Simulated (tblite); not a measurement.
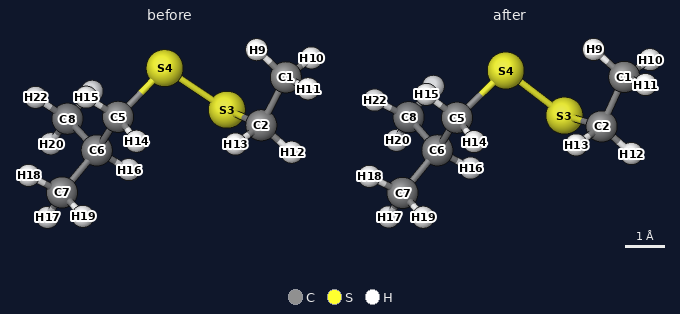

The structure of C6H14S2 before (left) and after (right) a relaxation, at one scale.

The picture is a ball-and-stick view, seen from a free direction.

The calculation used tblite 0.8.0, GFN2-xTB geometry optimisation, gas phase. 

### Summarise the run.

The energy falls by 8.88 kJ/mol in 64 geometry steps. The largest move after the best rigid fit is that of an H atom, 0.24 Å. By element the largest moves are H 0.24 Å, S 0.17 Å, C 0.07 Å. Among the contacts that change: S–S 2.053 → 2.025 Å, C–C 1.535 → 1.513 Å, C–H 1.107 → 1.091 Å, C–S 1.818 → 1.833 Å. Among the angles between lasting bonds that change: S–C–H 107.5° → 104.2°, C–C–H 108.7° → 111.9°, S–C–H 107.1° → 104.0°.

Time and hardware: the GFN2-xTB geometry optimisation behind this (22 atoms in its input) took 0.53 s of wall time on one thread of Arm Neoverse V1, with a peak memory of 0.18 GiB. The host was shared, so the time is rough.
